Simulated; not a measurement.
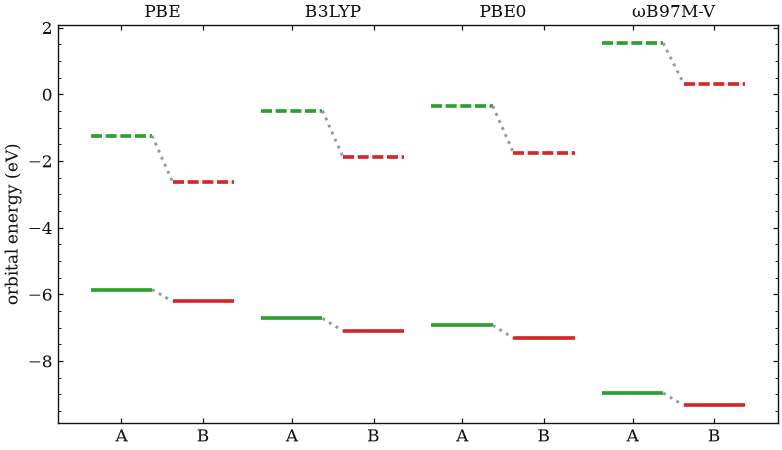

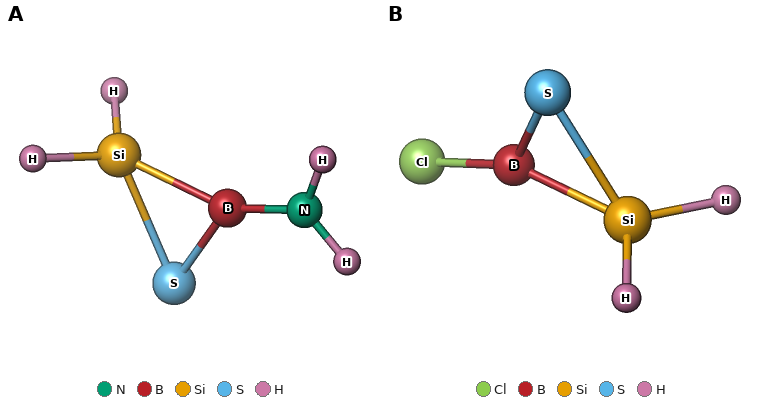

One change: A, BSiNH₄S (SMILES NB1[SiH2]S1), becomes B, BSiH₂SCl (SMILES ClB1[SiH2]S1). NH₂ on B is replaced by Cl. HOMO (solid) and LUMO (dashed) computed in def2-TZVPP at PBE0-D4/def2-TZVP geometries, both minima by their frequencies, gas phase. Empty levels above zero depend strongly on the basis.

What does the change do to HOMO and LUMO?

Answer. PBE: the HOMO falls by 0.35 eV, the LUMO falls by 1.39 eV, and the separation goes from 4.61 to 3.58 eV. B3LYP: the HOMO falls by 0.37 eV, the LUMO falls by 1.38 eV, and the separation goes from 6.23 to 5.22 eV. PBE0: the HOMO falls by 0.38 eV, the LUMO falls by 1.40 eV, and the separation goes from 6.58 to 5.56 eV. ωB97M-V: the HOMO falls by 0.36 eV, the LUMO falls by 1.21 eV, and the separation goes from 10.50 to 9.65 eV.

Do the functionals agree on the effect?

Answer. They agree on the direction for both levels; the HOMO shift lies between −0.38 and −0.35 eV and the LUMO shift between −1.40 and −1.21 eV, while the separations themselves differ by up to 6.1 eV between functionals.
